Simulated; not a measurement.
# Electroresistance of Re/BeO/Ir, part 5 of 7

Aim: does the conductance of Re/BeO/Ir change when the barrier's polarity is reversed? The lower electrode is Re hcp(0001), the upper one Ir fcc(111); the barrier is BeO wurtzite(0001) (whole bilayers). In the first transport cell, after relaxation, the nearest pair of electrode and barrier is Re–O at 2.18 Å, along the normal, at the lower face and Ir–Be at 2.51 Å, along the normal, at the upper one. All share a net of side 2.77 Å, which strains the lower electrode by +0.0 %, the upper one by +1.2 % and the barrier by +2.2 %, against typed lattice constants near PBE's. The first steps treat the bulk electrodes alone.

PBE DFT, plane waves, PAW files (the session's first sound run).

So far, transmission at the Fermi level (a spin, zone mean): step 5 (transmission over a wide range of energy, polarity O face on the lower …) 9.1e-5; step 6 (conductance, polarity O face on the lower electrode, gap between the electrodes …) 6.7e-5. Also channels of the lower lead: step 5 1.31; step 6 1.32.

**7. Relaxation, box 40.5 Å, polarity Be face on the lower electrode**

This step: PBE DFT, plane waves, PAW files.

System of this step: Re/BeO/Ir. The cell holds 16 atoms: 4 Re, 4 Be, 4 O and 4 Ir. Cell: a = 2.770 Å, b = 2.770 Å, c = 40.464 Å, α = 90.0°, β = 90.0°, γ = 120.0°. Vacuum lies along c.

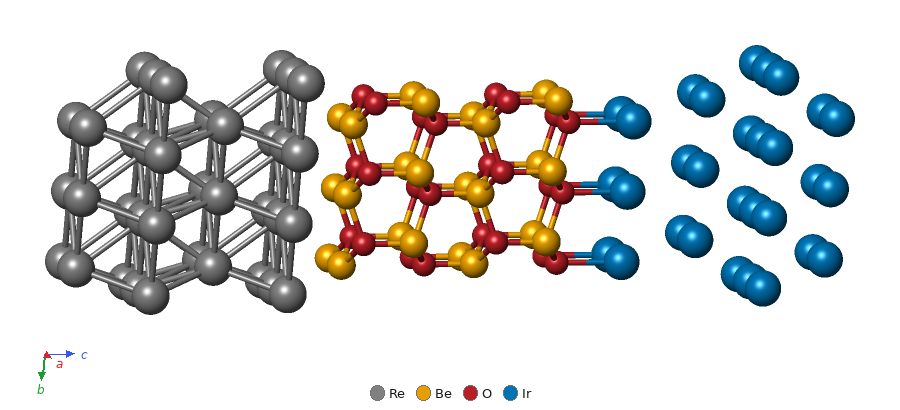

The cell of this step (rhenium grey, beryllium orange, oxygen red, iridium blue). 2×3×1 cells are drawn. Some periodic images of atoms are drawn too.

The new interface needs a relaxation of its own, since bond lengths at the faces set the dipole and the overlap. A short slab in vacuum serves: only the barrier and the layers next to it are taken over, and later cells can add or drop layers in the barrier's middle. The dipole correction removes the field that unlike faces would set up across the vacuum.

Contents of input.yaml:

```yaml
crystal:
  lattice:
    - [2.77, 0.0, 0.0]
    - [-1.385, 2.3988903685, 0.0]
    - [0.0, 0.0, 40.4636289018]
  atoms:
    - { symbol: Re, position: [0.33333333, 0.66666667, 0.1977084166] }
    - { symbol: Re, position: [0.0, 0.0, 0.2530667732] }
    - { symbol: Re, position: [0.33333333, 0.66666667, 0.3084251299] }
    - { symbol: Re, position: [0.0, 0.0, 0.3637834865] }
    - { symbol: Be, position: [0.33333333, 0.66666667, 0.4119131953] }
    - { symbol: O, position: [0.66666667, 0.33333333, 0.4250808823] }
    - { symbol: Be, position: [0.66666667, 0.33333333, 0.4654403781] }
    - { symbol: O, position: [0.33333333, 0.66666667, 0.478608065] }
    - { symbol: Be, position: [0.33333333, 0.66666667, 0.5189675608] }
    - { symbol: O, position: [0.66666667, 0.33333333, 0.5321352478] }
    - { symbol: Be, position: [0.66666667, 0.33333333, 0.5724947436] }
    - { symbol: O, position: [0.33333333, 0.66666667, 0.5856624305] }
    - { symbol: Ir, position: [0.33333333, 0.66666667, 0.6380551609] }
    - { symbol: Ir, position: [0.66666667, 0.33333333, 0.6928006351] }
    - { symbol: Ir, position: [0.0, 0.0, 0.7475461092] }
    - { symbol: Ir, position: [0.33333333, 0.66666667, 0.8022915834] }
kpoints:
  mp_grid: { grid: [12, 12, 1] }
scf:
  occupations: { method: fermi_dirac, width: 0.1 }
  max_iter: 150
hamiltonian:
  xc: pbe
efield:
  axis: 3
  dipole_correction: true
relax:
  f_tol: 0.04
  max_steps: 90
output:
  forces: true
```

Command:

```bash
dft run input.yaml --threads 4 --pin off --max-ram 12288MiB --backend cpu --events-out ev --progress --plain --runs-dir out
```

Numbers of over 12 decimals in the logs are rounded to 6 here.

Output:

```text
[...]
Crystal: 16 atoms, lattice volume = 268.878 Å³
Basis set: ecut = 420 eV, 5271 PW (Γ), exchange–correlation on 40×40×576 points (8 copies of the dense FFT grid, shifted against one another)
Bands: 96, of which v1, the nominal top of the filled ones, is band 80 counted from 1 (79 counted from 0)
Symmetry: 6 space group operations
[...]
k-points: 19 of 144 (time reversal used)
[...]
SCF iter   1: F=—  HF=-93861.470919 eV  |F-HF|=—  |Δ(HF+E_count)|=         —  Δρ=1.81e-2  dr2=8.83e1  ethr=1.77e-3  p=-0.023 e·Å  D=-1.55e-2 V/Å  ΔV_dip=0.63 eV  dr2_dipole=8.97e1  V_vac-E_F(+/−)=5.53/4.91 eV  ⟨swp⟩=8.0  Hψ=8121  notcnv=0  defer=9
[...]
SCF iter   6: F=-93861.157353 eV  HF=-93861.157376 eV  |F-HF|=2.29e-5  |Δ(HF+E_count)|=   6.42e-5  Δρ=7.05e-5  dr2=2.69e-5  ethr=2.50e-8  p=-0.016 e·Å  D=-1.09e-2 V/Å  ΔV_dip=0.44 eV  dr2_dipole=4.20e-6  V_vac-E_F(+/−)=5.52/5.08 eV  ⟨swp⟩=4.1  Hψ=8591  notcnv=0
SCF 1 converged in 6 iterations: F = -93861.157353 eV  dr2 = 2.69e-5
[...]
relax step   1: F+E_penalty+E_count = -93861.15735344 eV  Δ(F+E_penalty+E_count) = +0.000e0 eV  max|allowed force component| = 3.536e0 eV/Å  Δτ_max = 0.0000 Å  (6 SCF iters, dr2 threshold 4.00e-5 eV, accepted)
[...]
SCF iter   1: F=—  HF=-93861.863538 eV  |F-HF|=—  |Δ(HF+E_count)|=         —  Δρ=1.29e-2  dr2=8.64e0  ethr=3.10e-3  p=-0.016 e·Å  D=-1.09e-2 V/Å  ΔV_dip=0.44 eV  dr2_dipole=9.56e0  V_vac-E_F(+/−)=5.55/5.11 eV  ⟨swp⟩=5.4  Hψ=4695  notcnv=0  defer=10
[...]
SCF iter   6: F=-93861.648015 eV  HF=-93861.648090 eV  |F-HF|=7.50e-5  |Δ(HF+E_count)|=   3.88e-6  Δρ=7.29e-5  dr2=6.41e-5  ethr=6.25e-8  p=-0.019 e·Å  D=-1.31e-2 V/Å  ΔV_dip=0.53 eV  dr2_dipole=2.38e-5  V_vac-E_F(+/−)=5.52/4.99 eV  ⟨swp⟩=3.4  Hψ=7432  notcnv=0
SCF 2 converged in 6 iterations: F = -93861.648015 eV  dr2 = 6.41e-5
relax step   2: F+E_penalty+E_count = -93861.64801543 eV  Δ(F+E_penalty+E_count) = -4.907e-1 eV  max|allowed force component| = 1.702e0 eV/Å  Δτ_max = 0.1949 Å  (6 SCF iters, dr2 threshold 1.00e-4 eV, accepted)
SCF iter   1: F=—  HF=-93862.015912 eV  |F-HF|=—  |Δ(HF+E_count)|=         —  Δρ=1.82e-2  dr2=5.76e0  ethr=3.10e-3  p=-0.019 e·Å  D=-1.31e-2 V/Å  ΔV_dip=0.53 eV  dr2_dipole=9.05e-2  V_vac-E_F(+/−)=5.50/4.97 eV  ⟨swp⟩=5.3  Hψ=5358  notcnv=0  defer=19
[...]
SCF iter   6: F=-93861.837225 eV  HF=-93861.837235 eV  |F-HF|=1.04e-5  |Δ(HF+E_count)|=   1.23e-5  Δρ=5.93e-5  dr2=1.94e-5  ethr=6.25e-8  p=-0.020 e·Å  D=-1.33e-2 V/Å  ΔV_dip=0.54 eV  dr2_dipole=1.15e-6  V_vac-E_F(+/−)=5.50/4.96 eV  ⟨swp⟩=3.7  Hψ=7308  notcnv=0
WARN: efield: at this solve's end the planar-averaged density reaches 1.00e-5 e/Å³ inside the ramp window [0.9253, 0.0747] (bound 1e-5 e/Å³), and -3.22e-6 e/Å³ on another of its planes; the window's nearer edge stands 4.86 Å from this solve's nearest atom along the axis. Its work functions, free energy, forces, stress, dipole, levels and responses can be off, and this figure does not tell by how much. A short vacuum, a low `basis.ecutwfc` or `basis.ecutrho_ratio` and negative occupations (`scf.occupations.method`) can put density there. See the manual's quickstart, § The vacuum guard
SCF 3 converged in 6 iterations: F = -93861.837225 eV  dr2 = 1.94e-5
relax step   3: F+E_penalty+E_count = -93861.83722480 eV  Δ(F+E_penalty+E_count) = -1.892e-1 eV  max|allowed force component| = 4.757e-1 eV/Å  Δτ_max = 0.1942 Å  (6 SCF iters, dr2 threshold 1.00e-4 eV, accepted)
[...]
relax step   4: F+E_penalty+E_count = -93861.86896218 eV  Δ(F+E_penalty+E_count) = -3.174e-2 eV  max|allowed force component| = 4.174e-1 eV/Å  Δτ_max = 0.1175 Å  (6 SCF iters, dr2 threshold 1.77e-5 eV, accepted)
[...]
relax step   5: F+E_penalty+E_count = -93861.84958282 eV  Δ(F+E_penalty+E_count) = +1.938e-2 eV  max|allowed force component| = 6.298e-1 eV/Å  Δτ_max = 0.0662 Å  (6 SCF iters, dr2 threshold 1.36e-5 eV, rejected (line search))
[...]
relax step   6: F+E_penalty+E_count = -93861.87895399 eV  Δ(F+E_penalty+E_count) = -9.992e-3 eV  max|allowed force component| = 2.574e-1 eV/Å  Δτ_max = 0.0331 Å  (8 SCF iters, accepted)
[...]
relax step   7: F+E_penalty+E_count = -93861.88333863 eV  Δ(F+E_penalty+E_count) = -4.385e-3 eV  max|allowed force component| = 7.846e-2 eV/Å  Δτ_max = 0.0237 Å  (5 SCF iters, dr2 threshold 2.52e-5 eV, accepted)
[...]
relax step   8: F+E_penalty+E_count = -93861.88262142 eV  Δ(F+E_penalty+E_count) = +7.172e-4 eV  max|allowed force component| = 1.460e-1 eV/Å  Δτ_max = 0.0132 Å  (7 SCF iters, rejected (line search))
SCF iter   1: F=—  HF=-93861.883714 eV  |F-HF|=—  |Δ(HF+E_count)|=         —  Δρ=1.00e-3  dr2=1.02e-2  ethr=7.60e-5  p=-0.021 e·Å  D=-1.38e-2 V/Å  ΔV_dip=0.56 eV  dr2_dipole=8.85e-6  V_vac-E_F(+/−)=5.50/4.94 eV  ⟨swp⟩=2.0  Hψ=3380  notcnv=0  defer=32
[...]
SCF iter   7: F=-93861.883804 eV  HF=-93861.883804 eV  |F-HF|=2.42e-9  |Δ(HF+E_count)|=   6.34e-8  Δρ=2.17e-6  dr2=3.13e-8  ethr=6.25e-11  p=-0.021 e·Å  D=-1.38e-2 V/Å  ΔV_dip=0.56 eV  dr2_dipole=4.73e-9  V_vac-E_F(+/−)=5.51/4.95 eV  ⟨swp⟩=4.8  Hψ=6014  notcnv=0
SCF 9 converged in 7 iterations: F = -93861.883804 eV  dr2 = 3.13e-8
relax step   9: F+E_penalty+E_count = -93861.88380424 eV  Δ(F+E_penalty+E_count) = -4.656e-4 eV  max|allowed force component| = 4.855e-3 eV/Å  Δτ_max = 0.0046 Å  (7 SCF iters, accepted)
SCF converged after 7 iterations
Free energy (F): -93861.883804 eV
[...]
Internal energy: -93861.655713 eV  (E = F + TS)
E sigma→0 (E₀):  -93861.769759 eV
Entropy (-TS):   -0.228091 eV (-14.256 meV/atom)
Fermi energy:    10.694738 eV
Dipole field:    D = -0.013912 V/Å  (p = -0.020672 e·Å, saw-weighted, corrected)
Work function:   Φ+ = 5.5069 eV   Φ− = 4.9439 eV
[...]
--- Forces (eV/Å), atoms counted from 1 ---
  atom   1  Re     0.00000000    -0.00000000     0.00061493
  atom   2  Re     0.00000000     0.00000000    -0.00485210
  atom   3  Re     0.00000000    -0.00000000     0.00415574
  atom   4  Re     0.00000000     0.00000000     0.00053486
  atom   5  Be     0.00000000    -0.00000000    -0.00021761
  atom   6  O      0.00000000    -0.00000000     0.00022519
  atom   7  Be     0.00000000     0.00000000     0.00066253
  atom   8  O      0.00000000     0.00000000    -0.00242065
  atom   9  Be     0.00000000    -0.00000000     0.00102284
  atom  10  O      0.00000000    -0.00000000     0.00055056
  atom  11  Be     0.00000000     0.00000000    -0.00039619
  atom  12  O      0.00000000     0.00000000    -0.00042899
  atom  13  Ir     0.00000000     0.00000000     0.00091563
  atom  14  Ir     0.00000000    -0.00000000     0.00041265
  atom  15  Ir     0.00000000    -0.00000000    -0.00150450
  atom  16  Ir     0.00000000    -0.00000000     0.00076941
  max |Σ_I F_I| component: 4.43e-5 eV/Å
--- Relaxed structure (9 steps of the walk, 7 accepted, 0 SCFs on fresh bases) ---
  F+E_penalty+E_count = -93861.88380424 eV   max|allowed force component| = 4.855e-3 eV/Å
  atoms:
    - { symbol: Re, position: [0.333333, 0.666667, 0.191345] }
    - { symbol: Re, position: [-9.904421196232923e-18, -5.470632715702987e-17, 0.243240] }
    - { symbol: Re, position: [0.333333, 0.666667, 0.301424] }
    - { symbol: Re, position: [-1.0563942302713697e-17, -5.4894761758881514e-17, 0.353655] }
    - { symbol: Be, position: [0.333333, 0.666667, 0.413988] }
    - { symbol: O, position: [0.666667, 0.333333, 0.427018] }
    - { symbol: Be, position: [0.666667, 0.333333, 0.468778] }
    - { symbol: O, position: [0.333333, 0.666667, 0.481103] }
    - { symbol: Be, position: [0.333333, 0.666667, 0.522693] }
    - { symbol: O, position: [0.666667, 0.333333, 0.535063] }
    - { symbol: Be, position: [0.666667, 0.333333, 0.576947] }
    - { symbol: O, position: [0.333333, 0.666667, 0.588154] }
    - { symbol: Ir, position: [0.333333, 0.666667, 0.641745] }
    - { symbol: Ir, position: [0.666667, 0.333333, 0.695140] }
    - { symbol: Ir, position: [1.6888214555111908e-17, -4.705128837093135e-17, 0.749983] }
    - { symbol: Ir, position: [0.333333, 0.666667, 0.803704] }
```

Wall time 95 s (4 threads of Arm Neoverse V1, shared host); peak memory 1.1 GiB.

The steps of the relaxation:

```
step  energy less that of the first step (eV)  largest force component (eV/Å)
   1                                   0.0000                          3.5363
   2                                  -0.4907                          1.7021
   3                                  -0.6799                          0.4757
   4                                  -0.7116                          0.4174
   5                                  -0.6922                          0.6298
   6                                  -0.7216                          0.2574
   7                                  -0.7260                          0.0785
   8                                  -0.7253                          0.1460
   9                                  -0.7265                          0.0049
```

Relaxation steps 5, 8 were tried and not accepted.

Forces are held to the 6 operations that the run works with; a distortion that breaks them can't arise in this run.

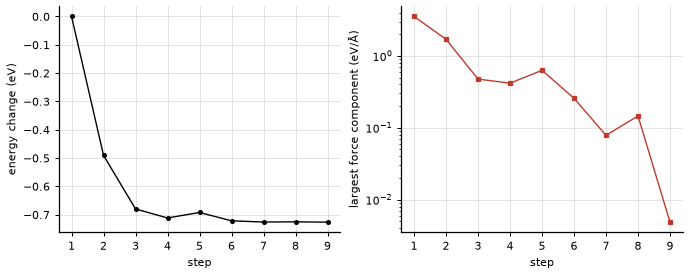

Energy and largest force along the relaxation.

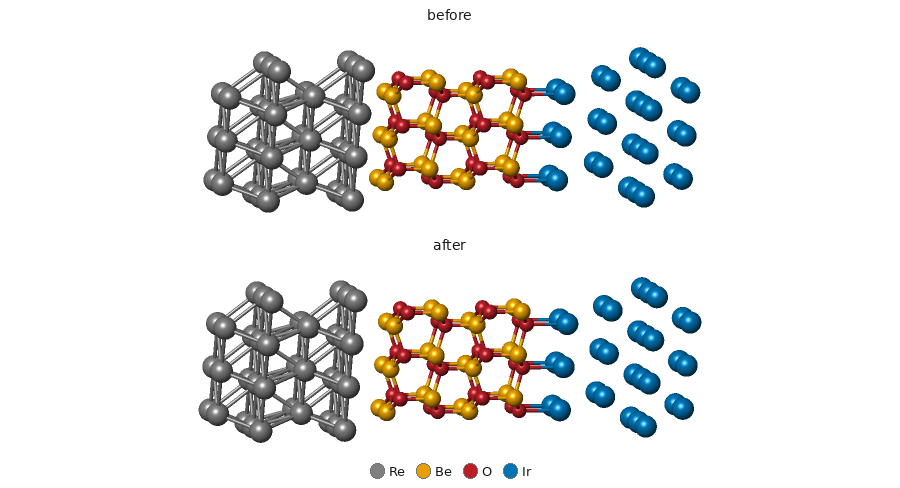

Before and after, at one scale.

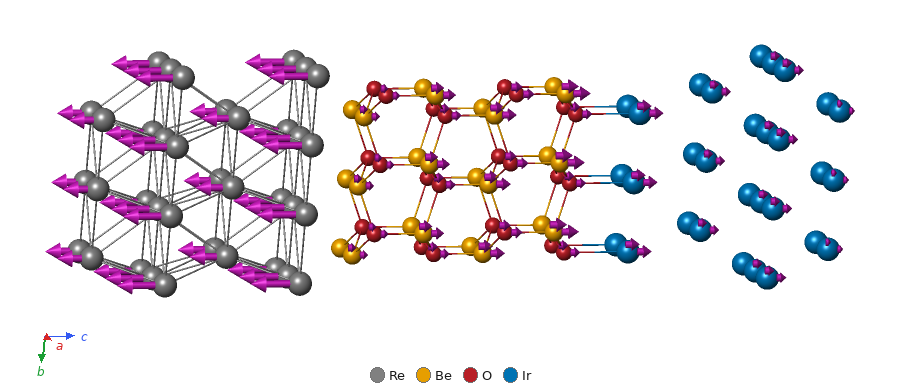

Displacements in the relaxation, exaggerated; the longest in the cell stands for 0.41 Å. 2×3×1 cells are drawn. Some periodic images of atoms are drawn too.

The atoms that moved most (Å):

```
atom     dx     dy      dz  length
 Re4  0.000  0.000  -0.410   0.410
 Re2  0.000  0.000  -0.398   0.398
 Re3  0.000  0.000  -0.283   0.283
 Re1  0.000  0.000  -0.257   0.257
Be11  0.000  0.000   0.180   0.180
 Be9  0.000  0.000   0.151   0.151
Ir13  0.000  0.000   0.149   0.149
 Be7  0.000  0.000   0.135   0.135
```

Final coordinates:

```cif
data_structure
_symmetry_space_group_name_H-M 'P 1'
_symmetry_Int_Tables_number 1
_cell_length_a 2.7700
_cell_length_b 2.7700
_cell_length_c 40.4636
_cell_angle_alpha 90.000
_cell_angle_beta 90.000
_cell_angle_gamma 120.000
_cell_volume 268.88
loop_
_atom_site_label
_atom_site_type_symbol
_atom_site_fract_x
_atom_site_fract_y
_atom_site_fract_z
_atom_site_occupancy
Re1 Re 0.33333 0.66667 0.19135 1
Re2 Re 0.00000 0.00000 0.24324 1
Re3 Re 0.33333 0.66667 0.30142 1
Re4 Re 0.00000 0.00000 0.35365 1
Be5 Be 0.33333 0.66667 0.41399 1
O6 O 0.66667 0.33333 0.42702 1
Be7 Be 0.66667 0.33333 0.46878 1
O8 O 0.33333 0.66667 0.48110 1
Be9 Be 0.33333 0.66667 0.52269 1
O10 O 0.66667 0.33333 0.53506 1
Be11 Be 0.66667 0.33333 0.57695 1
O12 O 0.33333 0.66667 0.58815 1
Ir13 Ir 0.33333 0.66667 0.64175 1
Ir14 Ir 0.66667 0.33333 0.69514 1
Ir15 Ir 0.00000 0.00000 0.74998 1
Ir16 Ir 0.33333 0.66667 0.80370 1
```

Numbers from this step:

```
free energy  : -93861.8838 eV
Fermi energy : 10.69 eV
```

The largest force component on a free atom ends at 0.0049 eV/Å. At one or more of this run's solves the program warned of density in the dipole ramp over its bound, where dipole, forces and levels can be off.

(Continued in part 6 of 7.)

[Logs are printed without paths, hosts, clocks, repeated set-up lines and the standing remarks that a program may print on its own settings, such as how far it seeks lower states.]

[Hosts, paths, dates, database ids (printed as entryN), source tags and the programs' standing remarks are cut or masked in the printed files.]
